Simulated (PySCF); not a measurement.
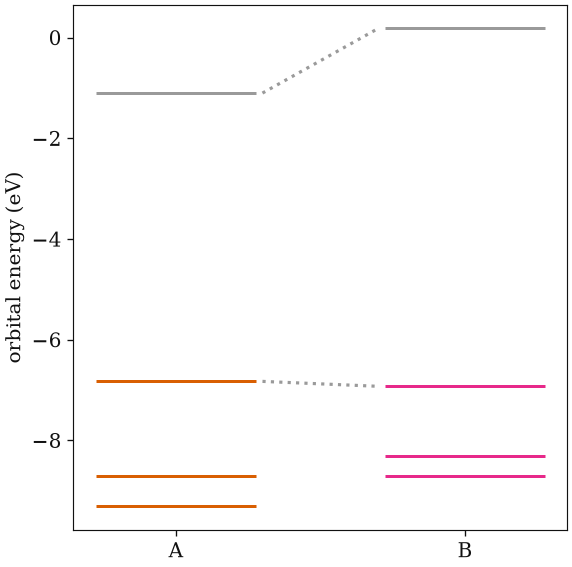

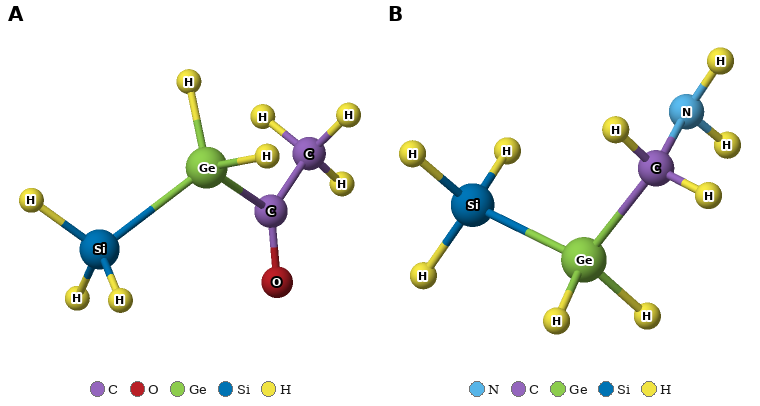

Related molecules: A is C₂H₈GeOSi, SMILES C[C](=O)[GeH2][SiH3], singlet; B is CH₉GeNSi, SMILES N[CH2][GeH2][SiH3], singlet. Frontier orbital energies, PBE0/def2-SVPD in PySCF, at a GFN2-xTB geometry (no frequency check); drawn are at most three filled levels and, in grey, the LUMO with any level within 0.03 eV of it; dotted lines join the HOMOs and the LUMOs.

Q: What does the change do to the frontier levels?

A: From A to B the HOMO falls by 0.10 eV and the LUMO rises by 1.28 eV, so the separation goes from 5.73 to 7.11 eV.

Caveats, for all or some of the runs: empty levels above zero depend strongly on the basis; one conformer of a flexible molecule; the tight-binding geometry is rougher than a DFT one and adds to the error.

Of two timed runs behind this (TDDFT PBE0/def2-SVPD; inputs of 13 atoms), the shorter took 17 s of wall time and the longer 27 s, on one thread of Arm Neoverse V2. The hosts were shared, so the times are rough.
